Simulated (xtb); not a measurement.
**CH₃Cl₆NSn₂: frequency calculation (part 1 of 2)**

System: CH₃Cl₆NSn₂ ((Cl3Sn)2NMe).
Method: GFN1-xTB (xtb 6.7.1 later snapshot).

The geometry was optimised with GFN1-xTB.

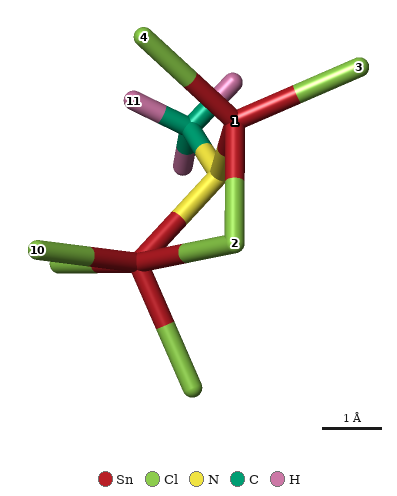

*The input geometry (stick view, seen at an oblique angle; atoms are numbered from 1 in the order of the input). Sticks mark near contacts.*

Key numbers:

| quantity | value |
| --- | --- |
| outcome | converged |
| electrons treated | 62 |
| total energy | −37.613644 hartree |
| dispersion energy | −0.011961 hartree |
| basis functions | 94 |
| HOMO | −12.17 eV |
| LUMO | −9.95 eV |
| zero-point energy | 0.048263 hartree |
| dipole moment | 4.43 D |
| wavenumbers, lowest and highest | 26 and 3061 cm⁻¹ |
| hardware | 1 thread of Arm Neoverse V1, 24 GiB of memory available, shared host |
| wall time | 2.1 s |
| peak memory | 0.072 GiB |

The input (struc.xyz):
```
13
(Cl3Sn)2NMe
Sn     1.561091     0.904427     0.411906
Cl     2.597163    -1.082294    -0.356273
Cl     2.716288     2.715032    -0.480724
Cl     1.631388     1.013734     2.737737
N     -0.162972     0.486072    -0.661351
C     -1.363459     1.147133    -0.259395
Sn    -0.149458    -1.645584    -0.265835
Cl    -2.511211    -1.860285    -0.102359
Cl     0.286369    -2.878170    -2.193601
Cl     0.435429    -2.768129     1.707807
H     -1.634446     0.968983     0.781193
H     -1.237900     2.219408    -0.420934
H     -2.168281     0.779671    -0.898182
```

File detailed.inp:
```
$hess
   step=0.0002
$end
```

Launch command:
```bash
xtb struc.xyz --gfn 1 -I detailed.inp -u 0 --hess > xtb.out 2> xtb.err
```

What the program printed:
```
* xtb version 6.7.1
   ID    Z sym.   atoms
    1   50 Sn     1, 7
    2   17 Cl     2-4, 8-10
    3    7 N      5
    4    6 C      6
    5    1 H      11-13

           -------------------------------------------------
          |                Calculation Setup                |
           -------------------------------------------------

          program call               : xtb struc.xyz --gfn 1 -I detailed.inp -u 0 --hess
          coordinate file            : struc.xyz
          omp threads                :                     1

           -------------------------------------------------
          |                 G F N 1 - x T B                 |
           -------------------------------------------------

      * Hamiltonian:
        H0-scaling (s, p, d)           1.850000    2.250000    2.000000
        zeta-weighting                 0.000000
      * Dispersion:
        s8                             2.400000
        a1                             0.630000
        a2                             5.000000
        s9                             0.000000
      * Repulsion:
        kExp                           1.500000
        rExp                           1.000000
      * Coulomb:
        alpha                          2.000000
        third order                    atomic
        anisotropic                    false
      * Halogen bond correction:
        rad-scale                      1.300000
        damping                        0.440000

          ...................................................
          :                      SETUP                      :
          :.................................................:
          :  # basis functions                  94          :
          :  # atomic orbitals                  86          :
          :  # shells                           34          :
          :  # electrons                        62          :
          :  # halogen bonds                     6          :
          :  max. iterations                   250          :
          :  Hamiltonian                  GFN1-xTB          :
          :  restarted?                      false          :
          :  GBSA solvation                  false          :
          :  PC potential                    false          :
          :  electronic temp.          300.0000000     K    :
          :  accuracy                    1.0000000          :
          :  -> integral cutoff          0.2500000E+02      :
          :  -> integral neglect         0.1000000E-07      :
          :  -> SCF convergence          0.1000000E-05 Eh   :
          :  -> wf. convergence          0.2000000E-04 e    :
          :  Broyden damping             0.4000000          :
          :  net charge                          0          :
          :  unpaired electrons                  0          :
          ...................................................

 iter      E             dE          RMSdq      gap      omega  full diag
   1    -37.5750376 -0.375750E+02  0.522E+00    2.10       0.0  T
   2    -37.5992187 -0.241811E-01  0.417E+00    2.45       1.0  T
   3    -37.6224035 -0.231848E-01  0.267E+00    2.05       1.0  T
   4    -37.6718609 -0.494574E-01  0.118E+00    2.37       1.0  T
   5    -37.6867211 -0.148603E-01  0.508E-02    2.21       1.0  T
   6    -37.6867467 -0.255404E-04  0.243E-02    2.22       1.1  T
   7    -37.6867522 -0.552542E-05  0.560E-03    2.22       5.0  T
   8    -37.6867523 -0.744118E-07  0.289E-03    2.22       9.6  T
   9    -37.6867524 -0.765548E-07  0.565E-04    2.22      49.1  T
  10    -37.6867524 -0.245326E-08  0.316E-05    2.22     878.1  T
  11    -37.6867524 -0.603961E-11  0.912E-06    2.22    3040.5  T

   *** convergence criteria satisfied after 11 iterations ***

         #    Occupation            Energy/Eh            Energy/eV
      -------------------------------------------------------------
         1        2.0000           -1.0000668             -27.2132
       ...           ...                  ...                  ...
        25        2.0000           -0.4769648             -12.9789
        26        2.0000           -0.4750688             -12.9273
        27        2.0000           -0.4745067             -12.9120
        28        2.0000           -0.4666051             -12.6970
        29        2.0000           -0.4660294             -12.6813
        30        2.0000           -0.4633664             -12.6088
        31        2.0000           -0.4471303             -12.1670 (HOMO)
        32                         -0.3655743              -9.9478 (LUMO)
        33                         -0.3611616              -9.8277
        34                         -0.2046110              -5.5677
        35                         -0.2014722              -5.4823
        36                         -0.1450712              -3.9476
       ...                                ...                  ...
        86                          0.9426328              25.6503
      -------------------------------------------------------------
                  HL-Gap            0.0815560 Eh            2.2193 eV
             Fermi-level           -0.4063523 Eh          -11.0574 eV

 SCC (total)                   0 d,  0 h,  0 min,  0.032 sec
 SCC setup                      ...        0 min,  0.000 sec (  0.353%)
 Dispersion                     ...        0 min,  0.000 sec (  0.138%)
 classical contributions        ...        0 min,  0.000 sec (  0.049%)
 integral evaluation            ...        0 min,  0.007 sec ( 22.252%)
 iterations                     ...        0 min,  0.012 sec ( 36.616%)
 molecular gradient             ...        0 min,  0.013 sec ( 39.574%)
 printout                       ...        0 min,  0.000 sec (  0.950%)

         :::::::::::::::::::::::::::::::::::::::::::::::::::::
         ::                     SUMMARY                     ::
         :::::::::::::::::::::::::::::::::::::::::::::::::::::
         :: total energy             -37.613644156010 Eh    ::
         :: gradient norm              0.000031661146 Eh/a0 ::
         :: HOMO-LUMO gap              2.219251344733 eV    ::
         ::.................................................::
         :: SCC energy               -37.686752356376 Eh    ::
         :: -> electrostatic           0.016382277815 Eh    ::
         :: repulsion energy           0.085069679312 Eh    ::
         :: dispersion energy         -0.011961478945 Eh    ::
         :: halogen bond corr.         0.000000000000 Eh    ::
         :: add. restraining           0.000000000000 Eh    ::
         :: total charge              -0.000000000000 e     ::
         :::::::::::::::::::::::::::::::::::::::::::::::::::::

           -------------------------------------------------
          |                Numerical Hessian                |
           -------------------------------------------------
step length          :   0.00020
SCC accuracy         :   0.30000
Hessian scale factor :   1.00000
frozen atoms in %    :   0.00000    0
RMS gradient         :   0.00003
estimated CPU  time      0.03 min

writing file <hessian>, containing the non-mass-weighted Hessian matrix in atomic units (Eₕ/Bohr²).

 projected vibrational frequencies (cm⁻¹)
eigval :       -0.00    -0.00    -0.00     0.00     0.00     0.00
eigval :       25.58    28.85    43.32    60.35    65.98    68.73
eigval :       81.05    92.86   101.29   109.30   117.90   139.58
eigval :      155.82   163.60   197.24   262.47   288.34   292.13
eigval :      318.81   341.04   346.97   355.05   396.54   485.47
eigval :     1061.87  1086.90  1116.48  1369.55  1432.50  1445.35
eigval :     3018.02  3054.90  3061.20
           -------------------------------------------------
          |                Property Printout                |
           -------------------------------------------------

    * Orbital Energies and Occupations

         #    Occupation            Energy/Eh            Energy/eV
      -------------------------------------------------------------
         1        2.0000           -1.0000668             -27.2132
       ...           ...                  ...                  ...
        19        2.0000           -0.4941430             -13.4463
        20        2.0000           -0.4906930             -13.3524
        21        2.0000           -0.4897241             -13.3261
        22        2.0000           -0.4890024             -13.3064
        23        2.0000           -0.4858035             -13.2194
        24        2.0000           -0.4777783             -13.0010
        25        2.0000           -0.4769648             -12.9789
        26        2.0000           -0.4750688             -12.9273
        27        2.0000           -0.4745067             -12.9120
        28        2.0000           -0.4666051             -12.6970
        29        2.0000           -0.4660294             -12.6813
        30        2.0000           -0.4633663             -12.6088
        31        2.0000           -0.4471302             -12.1670 (HOMO)
        32                         -0.3655742              -9.9478 (LUMO)
        33                         -0.3611615              -9.8277
        34                         -0.2046110              -5.5677
        35                         -0.2014722              -5.4823
        36                         -0.1450711              -3.9476
        37                         -0.1397518              -3.8028
        38                         -0.1289835              -3.5098
        39                         -0.1215640              -3.3079
        40                         -0.1117158              -3.0399
        41                         -0.0930509              -2.5320
        42                         -0.0844925              -2.2992
       ...                                ...                  ...
        86                          0.9426328              25.6503
      -------------------------------------------------------------
                  HL-Gap            0.0815559 Eh            2.2193 eV
             Fermi-level           -0.4063522 Eh          -11.0574 eV

  Mulliken/CM5 charges         n(s)   n(p)   n(d)
     1      0.39891  0.48925   1.938  1.223  0.440
     2     -0.08173 -0.08751   1.953  5.138 -0.010
     3     -0.09749 -0.10318   1.947  5.157 -0.007
     4     -0.09382 -0.09976   1.949  5.151 -0.006
     5     -0.27451 -0.51199   1.671  3.604  0.000
     6      0.05686 -0.02721   0.991  2.952  0.000
     7      0.39645  0.47262   1.942  1.206  0.456
     8     -0.20093 -0.20730   1.948  5.260 -0.007
     9     -0.10643 -0.11210   1.948  5.166 -0.008
    10     -0.12602 -0.13180   1.950  5.183 -0.008
    11      0.03457  0.09732   0.965  0.000  0.000
    12      0.04245  0.10535   0.958  0.000  0.000
    13      0.05168  0.11632   0.948  0.000  0.000

Wiberg/Mayer (AO) data.
largest (>0.10) Wiberg bond orders for each atom

 ---------------------------------------------------------------------------
     #   Z sym  total        # sym  WBO       # sym  WBO       # sym  WBO
```
